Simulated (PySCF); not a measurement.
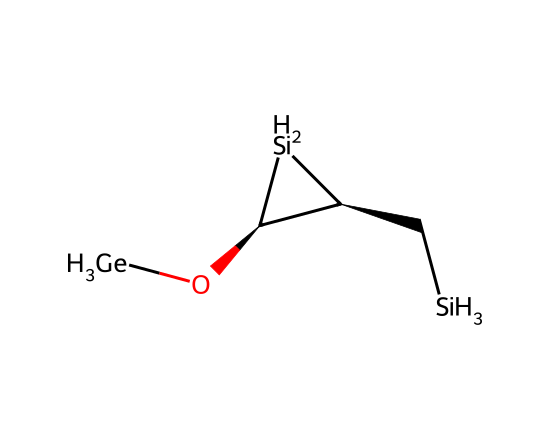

Transcribe the drawing into SMILES.

Answer. [SiH3]C[C@@H]1[SiH2][C@@H]1[O][GeH3]

Give the formula, hydrogens included.

Answer. C3H12GeOSi2.

An optimisation with GFN2-xTB gave a structure of which point group?

Answer. C1.

The parts below concern this one geometry. Atoms keep their numbers from picture to picture. Computed geometry: GFN2-xTB optimisation. No frequency run is at hand to confirm it as a minimum.

**Shape**

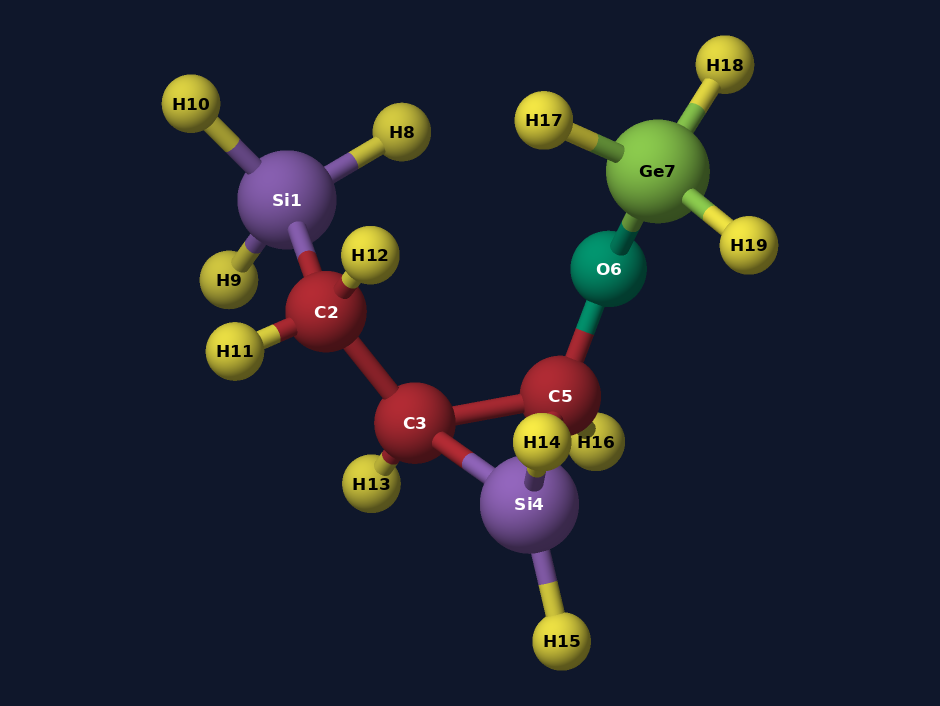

Atoms carry their numbers in the input. No frequency run is at hand to confirm it as a minimum.

Give these bond angles: Si1–C2–C3, Si1–C2–H11, Si1–C2–H12, C2–Si1–H9, C2–C3–C5, C3–Si4–C5, C3–C5–H16, Si4–C3–C5, Si4–C3–H13, Si4–C5–H16, C5–Si4–H15, C5–O6–Ge7.

| angle | degrees |
| --- | --- |
| Si1–C2–C3 | 112.7 |
| Si1–C2–H11 | 109.0 |
| Si1–C2–H12 | 109.8 |
| C2–Si1–H9 | 108.0 |
| C2–C3–C5 | 119.6 |
| C3–Si4–C5 | 48.0 |
| C3–C5–H16 | 113.2 |
| Si4–C3–C5 | 65.9 |
| Si4–C3–H13 | 117.8 |
| Si4–C5–H16 | 118.3 |
| C5–Si4–H15 | 117.6 |
| C5–O6–Ge7 | 131.5 |

**Electronic properties**

No frequency run is at hand to confirm it as a minimum. Level of theory: PBE0/pcSseg-1, gas phase (PySCF 2.14.0).

Estimate the dipole moment.

Answer. 1.45 D.

What is the HOMO–LUMO gap?

Answer. 6.47 eV.

Give the HOMO energy (Kohn–Sham orbital) at this level.

Answer. −6.39 eV.

**NMR shielding**

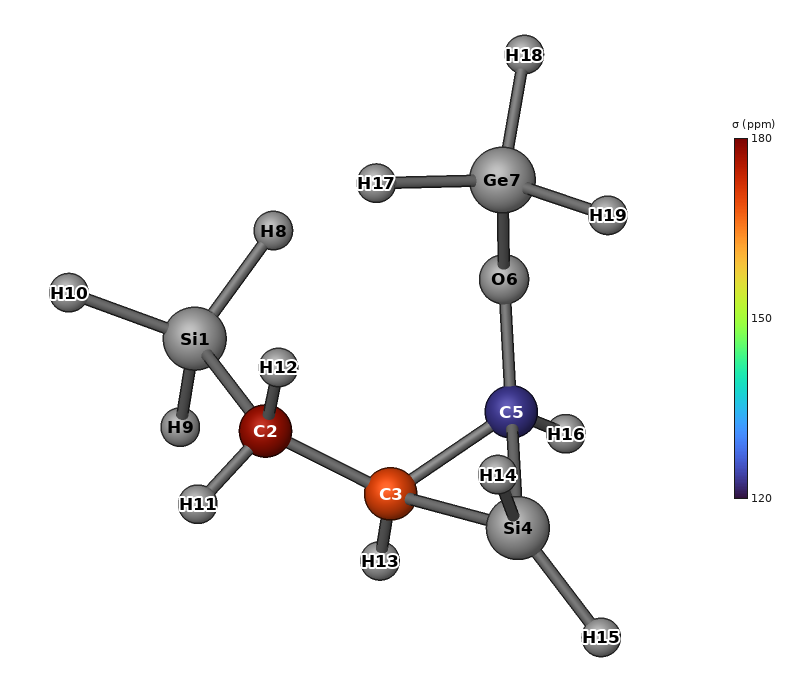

Atoms are coloured by their isotropic NMR shieldings (C only, the others grey). No frequency run is at hand to confirm it as a minimum. Properties computed with GIAO PBE0/pcSseg-1 NMR shielding, non-relativistic, gas phase (PySCF 2.14.0).

Give the isotropic NMR shieldings of the C atoms atom by atom.

| atom | σ (ppm) |
| --- | --- |
| C2 | 177.3 |
| C3 | 170.0 |
| C5 | 123.0 |

**Charges**

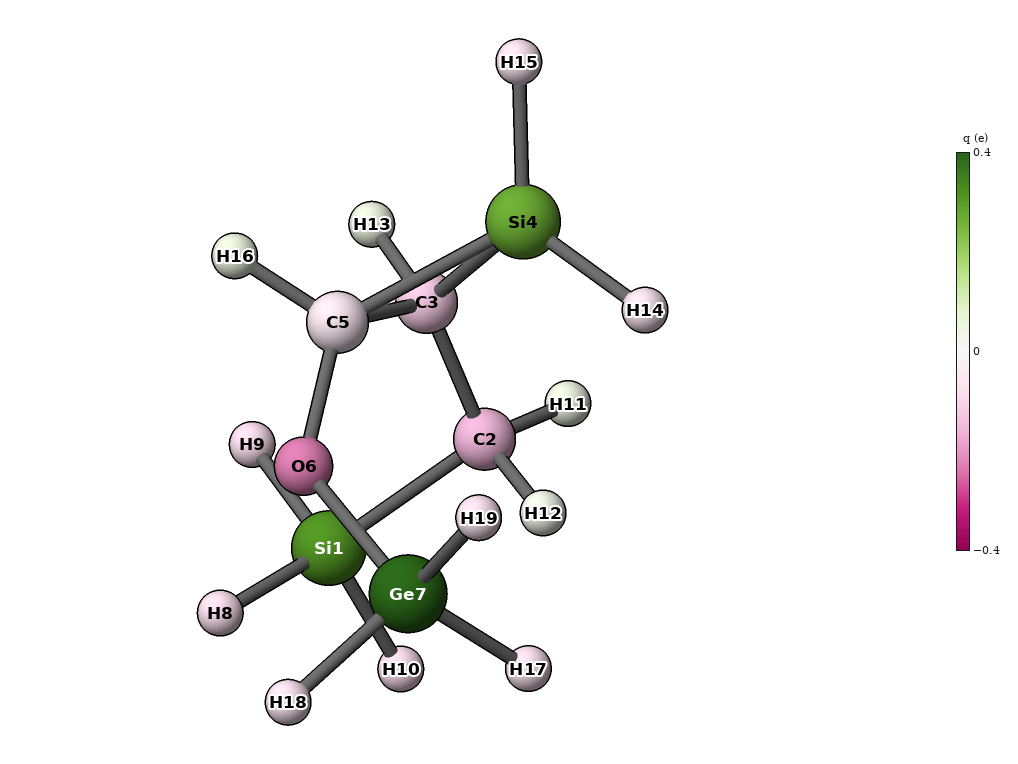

Atoms are coloured by their Hirshfeld charges. No frequency run is at hand to confirm it as a minimum. Method: PBE0/pcSseg-1, gas phase (PySCF 2.14.0).

List the Hirshfeld charges.

```tsv
atom	value (e)
Si1	0.31
C2	−0.16
C3	−0.12
Si4	0.27
C5	−0.05
O6	−0.23
Ge7	0.39
H8	−0.08
H9	−0.08
H10	−0.08
H11	0.04
H12	0.03
H13	0.04
H14	−0.06
H15	−0.06
H16	0.04
H17	−0.07
H18	−0.06
H19	−0.07
```

**Ring current**

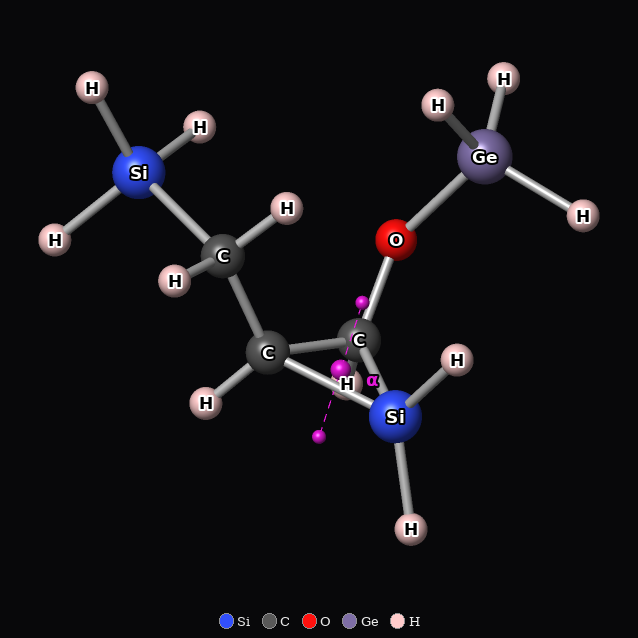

The small points mark where nucleus-independent chemical shifts (NICS) were computed: at the centre of each lettered ring and 1 Å above and below it. No frequency run is at hand to confirm it as a minimum. Method: GIAO PBE0/pcSseg-1 NMR shielding, non-relativistic, gas phase (PySCF 2.14.0).

Give NICS(0), NICS(1) and the out-of-plane component NICS(1)zz for each ring (means of the two sides).

```tsv
ring	members	NICS(0)	NICS(1)	NICS(1)zz
α	C2Si	−24.6	−7.7	−14.9
```

Values in ppm.

The geometry is semi-empirical. Around Ge, Si such bond lengths and angles can be off by a tenth of an ångström or more and by several degrees, and values that hang on the shape move with them.

The PBE0/pcSseg-1 NMR shielding run behind this (19 atoms in its input) needed 88 s of wall time on one thread of Arm Neoverse N1, with a peak memory of 0.92 GiB. The host was shared, so the time is rough.
